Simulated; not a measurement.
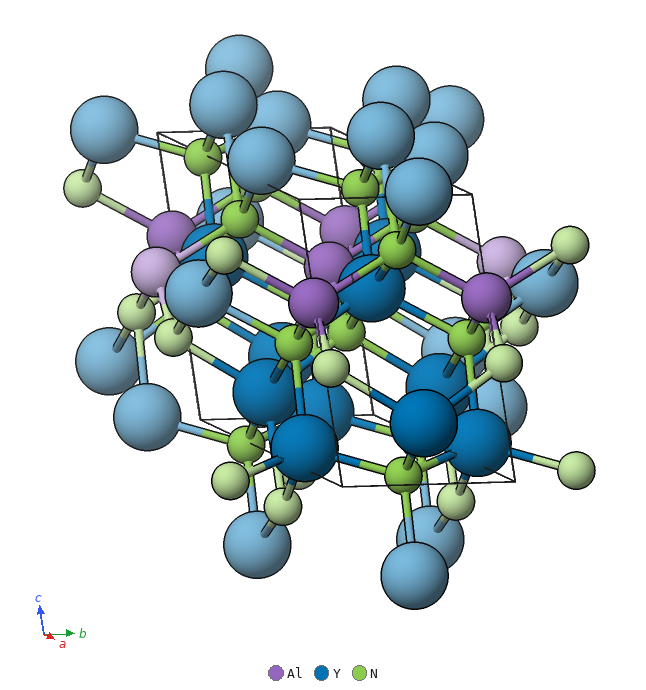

Ball-and-stick drawing of the structure, looking slightly off an axis. The frame is the conventional unit cell; atoms at its boundary are shown with their periodic copies. Bonded atoms from the next cells complete the picture, in fainter colours.

Y3AlN4, space group Cm (No. 8), a = 12.102 Å, b = 3.715 Å, c = 6.704 Å, α = 90.00°, β = 123.35°, γ = 90.00°. The cell started as a structure type filled with these elements by a generator (whether the compound takes this form wasn't checked). Earlier steps of the study may have refined or changed the cell and positions. It was run through an electronic-structure code as a DFT input.

This one geometry was computed with an electronic-structure code (DFT, plane waves, PAW) at five levels of theory: PBE with spin-orbit coupling, PBE0, PBE, r2SCAN and HSE06. It was relaxed beforehand with r2SCAN.

> Which level gives the highest pressure at this volume, and what does that say about its equilibrium volume?

Highest: PBE with spin-orbit coupling (1.4 GPa) and PBE (1.4 GPa), which points to the largest equilibrium volume. Lowest, with the smallest volume: PBE0 (-1.1 GPa) and HSE06 (-1.1 GPa). Levels within 0.5 GPa of each other can't be told apart.

> How does the band gap change with the level of theory?

PBE with spin-orbit coupling: a gap of 1.81 eV, indirect; PBE: a gap of 1.81 eV, indirect; r2SCAN: a gap of 2.21 eV, indirect; HSE06: a gap of 2.82 eV, indirect, though the smallest direct gap is only 5 meV larger; PBE0: a gap of 3.50 eV, direct.

> Collect the results in a table.

| level | cutoff (eV) | k-mesh of the run's cell | gap (eV) | pressure (GPa) |
| --- | --- | --- | --- | --- |
| PBE with spin-orbit coupling | 420 | 8×8×6 | 1.81 | 1.4 |
| PBE0 | 420 | 4×4×4 | 3.50 | -1.1 |
| PBE | 420 | 8×8×6 | 1.81 | 1.4 |
| r2SCAN | 500 | 8×8×6 | 2.21 | 0.0 |
| HSE06 | 420 | 4×4×4 | 2.82 | -1.1 |

Gaps are taken on the k-mesh, the band path or extra points of each run.

Run times: 5 timed runs behind this (inputs of 8 atoms) needed 13 to 53 s of wall time each (median 44 s), on 2 threads of AMD EPYC 7R13 (Zen 3), plus one NVIDIA H100 GPU for 3 of the runs. Of these: PBE band structure, 21 s on 2 threads; HSE06 single point, 44 s on one NVIDIA H100 GPU, with 2 threads; r2SCAN single point, 46 s on 2 threads; PBE0 single point, 53 s on one NVIDIA H100 GPU, with 2 threads. This isn't a like-for-like benchmark. The hosts were shared, and the program was a development build.
